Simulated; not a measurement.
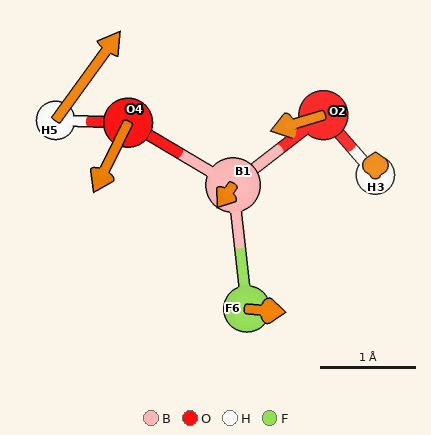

A relaxation of BH2O2F. The starting structure is drawn; orange arrows show the displacements, 2 times their true length. The two geometries are superimposed by the best rigid fit.

The picture is a ball-and-stick view, seen from a free direction.

The run prepares the start of a later molecular dynamics calculation, from a guessed geometry.

Theory: RKS PBE0/def2-SVP. Set-up: no spin polarisation; force threshold 0.02 eV/Å; at most 40 steps.

Describe the change and its energy.

Over 7 geometry steps the energy falls by 0.653 eV. The largest force component goes from 2.1 to 0.017 eV/Å. The atom that moves furthest after the best rigid fit is H5 (0.60 Å). Largest moves by element: H 0.60 Å, O 0.46 Å, F 0.26 Å, B 0.17 Å. Among the contacts that change: B1–O4 1.410 → 1.349 Å, B1–O2 1.410 → 1.358 Å, O2–H3 1.010 → 0.962 Å, B1–F6 1.320 → 1.334 Å. Bond angles that change, for instance: B1–O4–H5 109.5° → 112.0°. Among other motions, groups turn about B1–O4 by about 90°.

Cost: the PBE0/def2-SVP relaxation behind this (6 atoms in its input) took 15 s of wall time on one thread of Arm Neoverse V2, with a peak memory of 0.13 GiB. The host was shared, and the program was a development build.
